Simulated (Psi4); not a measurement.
## Stability calculation of SiNH₄O

- system: SiNH₄O, multiplicity 4
- method: B3LYP5/6-31G**, UKS (Psi4 1.11)

The geometry is that of the parent species in another charge or spin state. The geometry comes from this level: PBE0-D4/def2-TZVP.

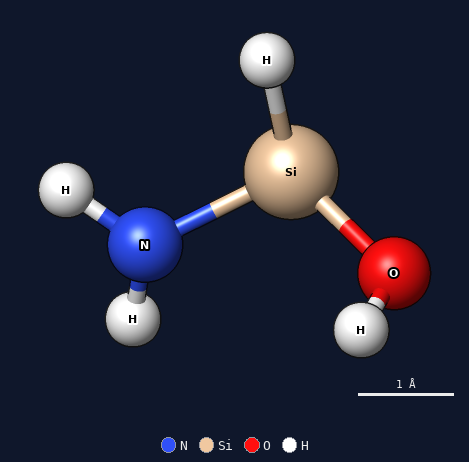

**Figure 1.** The input geometry (ball-and-stick view, seen at a tilt). Bond lengths as drawn: H–N 1.01 Å, H–O 0.96 Å, H–Si 1.50 Å, N–Si 1.72 Å and O–Si 1.65 Å.

## The input (calc.py)
```python
import psi4

psi4.set_memory('1600 MB')
psi4.set_num_threads(1)
psi4.set_output_file('output.dat', False)

with open('h4nosi.xyz') as f:
    atoms = ''.join(f.readlines()[2:])
geom = psi4.geometry('0 4\n' + atoms + '')

psi4.set_options(dict(reference='uks', scf_type='df', stability_analysis='follow'))

E = psi4.energy("b3lyp5/6-31G**", molecule=geom)
print(f'total energy {E:.8f} hartree = {E * 27.211386:.5f} eV')
```

## File h4nosi.xyz
```
7
H4NOSi
N     -0.694900     0.548300    -0.575200
Si     0.293100     0.159000     0.781300
O      1.622900    -0.672400     0.270300
H     -0.355900     1.168100    -1.294800
H     -1.685800     0.673200    -0.432900
H     -0.599100    -0.661900     1.664700
H      1.480900    -1.282400    -0.459000
```

Machine: 1 thread of AMD EPYC (Zen 3), 24 GiB of memory available, shared host.

Launched with:
```bash
python calc.py
```

## What the program printed
```
Psi4 1.11 release
```

## Standard output
```
Traceback (most recent call last):
  [frames left out]
psi4.driver.p4util.exceptions.ValidationError: Stability analysis root following is only available for unrestricted Hartree--Fock, not present UKS
```

## Outcome

| quantity | value |
| --- | --- |
| outcome | refused by the program |

The program refused the input: “psi4.driver.p4util.exceptions.ValidationError: Stability analysis root following is only available for unrestricted Hartree--Fock, not present UKS”

Time and hardware: the Psi4 run behind this (7 atoms in its input) lasted 1.4 s of wall time on one thread of AMD EPYC 7B13 (Zen 3). The machine was shared with other jobs.
